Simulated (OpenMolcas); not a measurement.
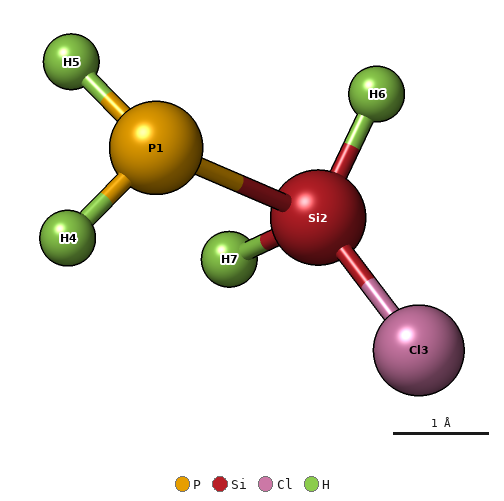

Figure 1. The input geometry (ball-and-stick view, seen at a tilt; atoms are numbered from 1 in the order of the input). Bond lengths as drawn: Cl–Si 1.96 Å, H–P 1.39 Å, H–Si 1.46 Å and P–Si 2.42 Å.

**Single-point calculation of SiPH4Cl (charge +1) (part 1 of 3)**

- system: SiPH4Cl, charge +1, multiplicity 2, SMILES [PH2+][SiH2]Cl
- method: ROMP2/6-31G, ROHF (OpenMolcas 26.06)

The geometry comes from this level: GFN2-xTB.

## The input
```
&GATEWAY
XBAS
P.6-31G
Si.6-31G
Cl.6-31G
H.6-31G
End of Basis
ZMAT
P1
Si2 1 2.422418
Cl3 2 1.960537 1 108.01593
H4 1 1.391203 2 116.89961 3 -62.18011
H5 1 1.390753 4 97.62733 2 120.66212
H6 2 1.455566 3 118.50189 1 109.12366
H7 2 1.461663 6 115.49284 3 -145.35041
End of ZMAT
&SEWARD
High
&SCF
UHF
Charge=1
Spin=2
Iterations=30
PrOrbitals=1 1
&RASSCF
FileOrb=$Project.UnaOrb
Spin=2
Nactel=1 0 0
Inactive=24
Ras2=1
OutOrbitals=Canonical
OrbListing=Nothing
&CASPT2
IPEA=0.0
Frozen=15
```

Launch command:
```bash
export MOLCAS_MEM=1860
pymolcas mol.input > mol.log
```

## Output
```
--- Start Module: gateway ---

                                              &GATEWAY

                       available to each process: 1.9 GB of memory, 1 thread

++    Symmetry information:
      ---------------------

                    Character Table for C1

                             E
                    a        1  x, y, xy, Rz, z, xz, Ry, yz, Rx, I
--

++    Basis set information:
      ----------------------

      Basis set label: P.6-31G.....

      Electronic valence basis set:
      ------------------
      Associated Effective Charge  15.000000 au
      Associated Actual Charge     15.000000 au
      Nuclear Model: Point charge

      Shell  nPrim  nBasis  Cartesian Spherical Contaminant
         s      16       4        X
         p      10       3        X

      Basis set label: SI.6-31G.....

      Electronic valence basis set:
      ------------------
      Associated Effective Charge  14.000000 au
      Associated Actual Charge     14.000000 au
      Nuclear Model: Point charge

      Shell  nPrim  nBasis  Cartesian Spherical Contaminant
         s      16       4        X
         p      10       3        X

      Basis set label: CL.6-31G.....

      Electronic valence basis set:
      ------------------
      Associated Effective Charge  17.000000 au
      Associated Actual Charge     17.000000 au
      Nuclear Model: Point charge

      Shell  nPrim  nBasis  Cartesian Spherical Contaminant
         s      16       4        X
         p      10       3        X

      Basis set label: H.6-31G.....

      Electronic valence basis set:
      ------------------
      Associated Effective Charge   1.000000 au
      Associated Actual Charge      1.000000 au
      Nuclear Model: Point charge

      Shell  nPrim  nBasis  Cartesian Spherical Contaminant
         s       4       2        X
--

++    Molecular structure info:
      -------------------------

                    ************************************************
                    **** Cartesian Coordinates / bohr, angstrom ****
                    ************************************************

     Center  Label                x              y              z                     x              y              z
        1      P1               0.000000       0.000000       0.000000              0.000000       0.000000       0.000000
        2      SI2              0.000000       0.000000       4.577707              0.000000       0.000000       2.422418
        3      CL3              3.523230       0.000000       5.723556              1.864413       0.000000       3.028776
        4      H4               1.094181       2.073553      -1.189432              0.579016       1.097277      -0.629420
        5      H5              -2.407391       0.239036      -1.026871             -1.273936       0.126492      -0.543396
        6      H6              -1.493132      -2.283851       4.924839             -0.790131      -1.208562       2.606113
        7      H7              -1.383798       2.376194       4.838933             -0.732275       1.257427       2.560653

                    ***************************************
                    *    InterNuclear Distances / bohr    *
                    ***************************************

               1 P1            2 SI2           3 CL3           4 H4            5 H5            6 H6
    1 P1       0.000000
    2 SI2      4.577707        0.000000
    3 CL3      6.721030        3.704878        0.000000
    4 H4       2.628993        6.225491        7.615071        0.000000
    5 H5       2.628142        6.104421        8.988752        3.956373        0.000000
    6 H6       5.630227        2.750621        5.569363        7.941376        6.528681        0.000000
    7 H7       5.565651        2.762143        5.523385        6.524811        6.326360        4.662118

               7 H7
    7 H7       0.000000

                    *******************************************
                    *    InterNuclear Distances / angstrom    *
                    *******************************************

               1 P1            2 SI2           3 CL3           4 H4            5 H5            6 H6
    1 P1       0.000000
    2 SI2      2.422418        0.000000
    3 CL3      3.556616        1.960537        0.000000
    4 H4       1.391203        3.294388        4.029722        0.000000
    5 H5       1.390753        3.230320        4.756643        2.093622        0.000000
    6 H6       2.979388        1.455566        2.947180        4.202395        3.454829        0.000000
    7 H7       2.945215        1.461663        2.922849        3.452781        3.347766        2.467087

               7 H7
    7 H7       0.000000

                    **************************************
                    *    Valence Bond Angles / degree    *
                    **************************************
                          Atom centers                 Phi
                      4 H4       1 P1       5 H5        97.63
                      6 H6       2 SI2      7 H7       115.49
--

            Nuclear Potential Energy            190.83920434 au

--- Stop Module: gateway /rc=_RC_ALL_IS_WELL_ ---

--- Start Module: seward ---

                                              &SEWARD

                       available to each process: 1.9 GB of memory, 1 thread

               SEWARD will generate:
                  Multipole Moment integrals up to order  2
                  Kinetic Energy integrals
                  Nuclear Attraction integrals (point charge)
                  One-Electron Hamiltonian integrals
                  Velocity integrals
                  Orbital angular momentum around (  1.2147   0.0247   3.4285 )
                  Velocity quadrupole around (  1.2147   0.0247   3.4285 )
                  Cholesky decomposed two-electron repulsion integrals
                   - CD Threshold:   1.00E-08

                   Integrals are discarded if absolute value <: 1.00E-40
                   Integral cutoff threshold is set to       <: 1.00E-40

            Nuclear Potential Energy            190.83920434 au

      Basis set specifications :
      Symmetry species         a
      Basis functions           47

--- Stop Module: seward /rc=_RC_ALL_IS_WELL_ ---
--- Module seward spent 1 second ---

--- Start Module: scf ---

                                                &SCF

                       available to each process: 1.9 GB of memory, 1 thread

++    Input section:
      --------------

      Header of the integral files:

      Cartesian coordinates in angstrom:
      -----------------------------------------------------
      No.  Label        X            Y            Z
      -----------------------------------------------------
       1   P1         0.00000000   0.00000000   0.00000000
       2   SI2        0.00000000   0.00000000   2.42241800
       3   CL3        1.86441298   0.00000000   3.02877564
       4   H4         0.57901551   1.09727717  -0.62942008
       5   H5        -1.27393636   0.12649239  -0.54339649
       6   H6        -0.79013126  -1.20856167   2.60611253
       7   H7        -0.73227451   1.25742746   2.56065315
      -----------------------------------------------------
      Nuclear repulsion energy =  190.83920434
--

++    Orbital specifications:
      -----------------------

      Symmetry species               1
                                     a
      Frozen orbitals                0
      Start temperature = 0.500
      End temperature   = 0.010
      Temperature Factor= 0.460
      Deleted orbitals               0
      Total number of orbitals      47
      Number of basis functions     47
--

      Molecular charge                           1.000

++    Optimization specifications:
      ----------------------------

      SCF Algorithm: LK-Cholesky USCF
      LK screening threshold:                     4.50E-02
      Local-Exchange (LK) algorithm.
       - the density matrix is decomposed
      The actual AO density is used
      Number of density matrices in core                 5
      Maximum number of NDDO SCF iterations             30
      Maximum number of HF SCF iterations               30
      Threshold for SCF energy change             1.00E-09
      Threshold for density matrix                1.00E-04
      Threshold for Fock matrix                   1.50E-04
      Threshold for linear dependence             1.00E-09
      Threshold at which DIIS is turned on        1.50E-01
      Maximum depth in the DIIS procedure                5
      Maximum depth in the BFGS Hessian update          30
      Threshold at which QNR/C2DIIS is turned on  7.50E-02
      Threshold for Norm(delta) (QNR/C2DIIS)      1.00E-03
      All orbitals punched on: UHFORB
--

      Input vectors read from INPORB
      Orbital file label: *Guess orbitals

++ Convergence information
                               UHF SCF        iterations: Energy and convergence statistics

Iter     Tot. SCF        One-elec.       Two-elec.     Energy      Max Dij or  Max Fij      DNorm      TNorm      AccCon     Time
         Energy          Energy          Energy        Change      Delta Norm                                                in Sec.

 The total and one-electron energies are shifted by a value of      1000. a.u.

   1   -86.177424585  -865.653423923   588.636794993   0.00E+00    1.61E-01*   1.33E+00*    1.09E+01   1.57E+02   None         0.
   2   -87.354086524  -878.863507814   600.670216945  -1.18E+00*   3.85E-01*   2.37E-01*    1.39E+01   1.58E+02   EDIIS        0.
   3   -87.842542628  -867.497551701   588.815804729  -4.88E-01*   2.11E-01*   2.89E-01*    1.13E+01   1.57E+02   EDIIS        0.
   4   -90.566047746  -882.399547640   600.994295550  -2.72E+00*   7.23E-01*   2.23E-01*    1.02E+01   1.58E+02   EDIIS        0.
   5   -90.638019288  -875.252954877   593.775731245  -7.20E-02*   8.21E-02*   1.37E-01*    1.01E+01   1.57E+02   EDIIS        0.
   6   -91.033437391  -879.114699700   597.242057964  -3.95E-01*   8.86E-02*   7.01E-02*    1.01E+01   1.58E+02   EDIIS        0.
   7   -91.049670792  -878.449420271   596.560545134  -1.62E-02*   3.20E-02*   2.88E-02*    1.01E+01   1.58E+02   EDIIS        0.
   8   -91.051916093  -878.826987455   596.935867018  -2.25E-03*   1.79E-02*   1.17E-02*    1.01E+01   1.58E+02   EDIIS        0.

       Fermi aufbau procedure completed!
      nOcc(alpha)=   25
      nOcc(beta) =   24

   9   -91.052361377  -878.681091198   596.789525477  -4.45E-04*   6.76E-03*   4.74E-03*    1.01E+01   1.58E+02   c2DIIS       0.
  10   -91.052480355  -878.739922187   596.848237488  -1.19E-04*   1.26E-02*   1.29E-03*    1.01E+01   1.58E+02   QNRc2DIIS    0.
  11   -91.052529101  -878.725571831   596.833838386  -4.87E-05*   2.63E-02*   9.28E-04*    1.01E+01   1.58E+02   QNRc2DIIS    0.
  12   -91.052571429  -878.735801345   596.844025572  -4.23E-05*   2.05E-03*   2.01E-04*    1.01E+01   1.58E+02   QNRc2DIIS    0.
  13   -91.052572736  -878.733651196   596.841874116  -1.31E-06*   2.84E-03*   1.20E-04     1.01E+01   1.58E+02   QNRc2DIIS    0.
  14   -91.052573430  -878.733618492   596.841840717  -6.94E-07*   3.28E-04    2.25E-05     1.01E+01   1.58E+02   QNRc2DIIS    0.
  15   -91.052573441  -878.733600885   596.841823099  -1.07E-08*   6.08E-05    4.88E-06     1.01E+01   1.58E+02   QNRc2DIIS    0.
  16   -91.052573442  -878.733657114   596.841879328  -5.83E-10    4.22E-05    1.85E-06     1.01E+01   1.58E+02   QNRc2DIIS    0.

       Convergence after  16 Iterations
--

 *****************************************************************************************************************************
 *                                             SCF/KS-DFT Program, Final results                                             *
 *                                                       Final Results                                                       *
 *****************************************************************************************************************************

::    Total SCF energy                              -1091.0525734416
      One-electron energy                           -1878.7336571140
      Two-electron energy                             596.8418793280
      Nuclear repulsion energy                        190.8392043444
      Kinetic energy (interpolated)                  1092.0723971075
      Virial theorem                                    0.9990661575
      Total spin, S(S+1)                                0.7574934449
      Total spin, S                                     0.5037397297
      Max non-diagonal density matrix element           0.0000123490
      Max non-diagonal Fock matrix element              0.0000020561

      All orbitals with orbital energies smaller than  E(LUMO)+0.5 are printed

++    Molecular orbitals:
      -------------------

      Title: UHF orbitals (alpha)

      Molecular orbitals for symmetry species 1: a

          Orbital            1         2         3         4         5         6         7         8         9        10
          Energy         -105.0081  -80.2121  -69.0691  -10.7547   -8.2229   -8.2182   -8.2179   -7.7787   -6.4377   -5.6813
          Occ. No.          1.0000    1.0000    1.0000    1.0000    1.0000    1.0000    1.0000    1.0000    1.0000    1.0000

          Orbital           11        12        13        14        15        16        17        18        19        20
          Energy           -5.6695   -5.6691   -4.5435   -4.5409   -4.5404   -1.3285   -1.1474   -0.9460   -0.7874   -0.7629
          Occ. No.          1.0000    1.0000    1.0000    1.0000    1.0000    1.0000    1.0000    1.0000    1.0000    1.0000

          Orbital           21        22        23        24        25        26        27        28        29        30
          Energy           -0.7342   -0.7287   -0.6721   -0.6462   -0.6285   -0.1087   -0.0872   -0.0292    0.0048    0.0158
          Occ. No.          1.0000    1.0000    1.0000    1.0000    1.0000    0.0000    0.0000    0.0000    0.0000    0.0000

          Orbital           31        32        33        34        35        36        37        38        39
          Energy            0.0507    0.1147    0.1525    0.1840    0.1998    0.2266    0.2322    0.2451    0.3807
          Occ. No.          0.0000    0.0000    0.0000    0.0000    0.0000    0.0000    0.0000    0.0000    0.0000

--

      All orbitals with orbital energies smaller than  E(LUMO)+0.5 are printed

++    Molecular orbitals:
      -------------------

      Title: UHF orbitals (beta)

      Molecular orbitals for symmetry species 1: a

          Orbital            1         2         3         4         5         6         7         8         9        10
          Energy         -105.0081  -80.2034  -69.0691  -10.7548   -8.2231   -8.2182   -8.2179   -7.7678   -6.4377   -5.6627
          Occ. No.          1.0000    1.0000    1.0000    1.0000    1.0000    1.0000    1.0000    1.0000    1.0000    1.0000

          Orbital           11        12        13        14        15        16        17        18        19        20
          Energy           -5.6626   -5.6485   -4.5435   -4.5407   -4.5402   -1.3285   -1.0757   -0.9375   -0.7776   -0.7533
          Occ. No.          1.0000    1.0000    1.0000    1.0000    1.0000    1.0000    1.0000    1.0000    1.0000    1.0000

          Orbital           21        22        23        24        25        26        27        28        29        30
          Energy           -0.7279   -0.7197   -0.6454   -0.6400   -0.2347   -0.0928   -0.0841   -0.0155    0.0195    0.0278
          Occ. No.          1.0000    1.0000    1.0000    1.0000    0.0000    0.0000    0.0000    0.0000    0.0000    0.0000

          Orbital           31        32        33        34        35        36        37
          Energy            0.0564    0.1220    0.1541    0.1965    0.2035    0.2390    0.2451
          Occ. No.          0.0000    0.0000    0.0000    0.0000    0.0000    0.0000    0.0000

--

++    Molecular charges:
      ------------------

      Mulliken charges per centre and basis function type
      ---------------------------------------------------
```

Run time: the OpenMolcas run behind this (7 atoms in its input) needed 6.6 s on one thread of Arm Neoverse V1. The host was shared with other jobs, which can slow a run.
